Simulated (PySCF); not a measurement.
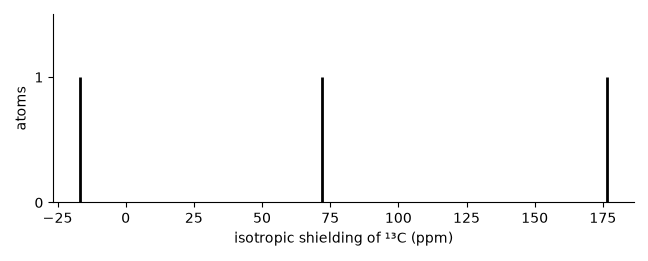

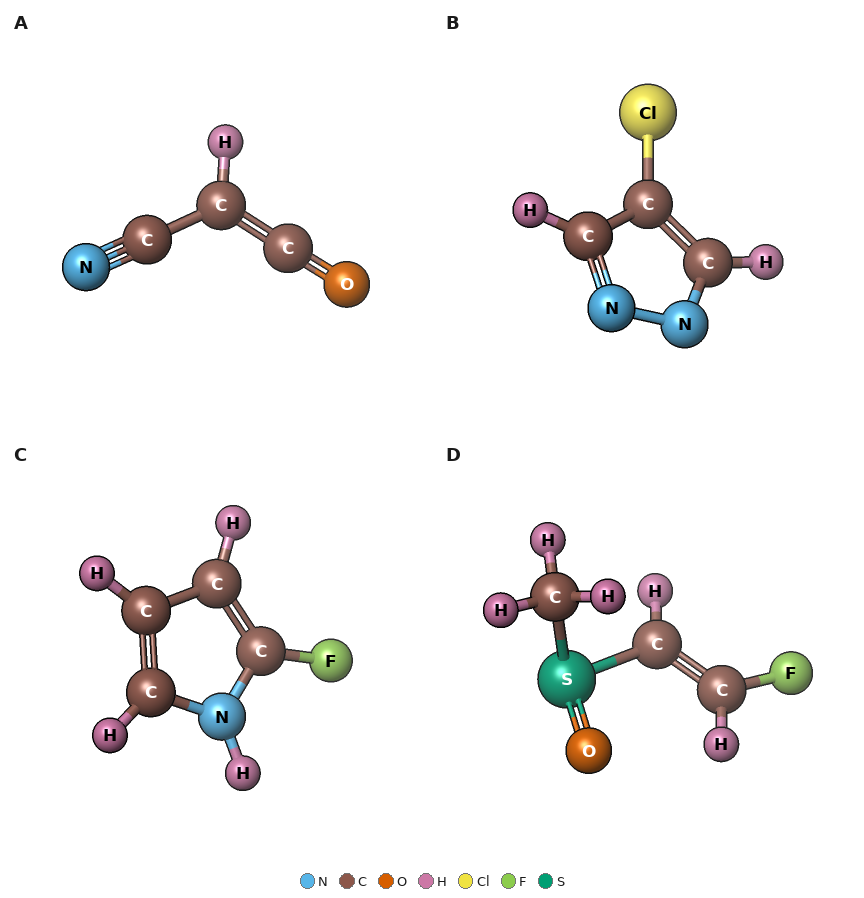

The sticks are computed shieldings of one of the molecules, for one fixed geometry (PBE0-D3(BJ)/def2-SVP) with near-equal lines merged to their mean. Low shielding means a high chemical shift. Method: GIAO PBE0/IGLO-III NMR shielding, non-relativistic, gas phase (PySCF 2.14.0).

**Match the spectrum to a structure.**

A, `N#CC=C=O`. Its 3 C atoms give lines at −16.9, 72.2, 176.7 ppm.

Run times: 4 timed runs behind this (PBE0/IGLO-III NMR shielding; inputs of 6 to 11 atoms) took 10 to 28 s of wall time each, on one thread (processor not recorded).
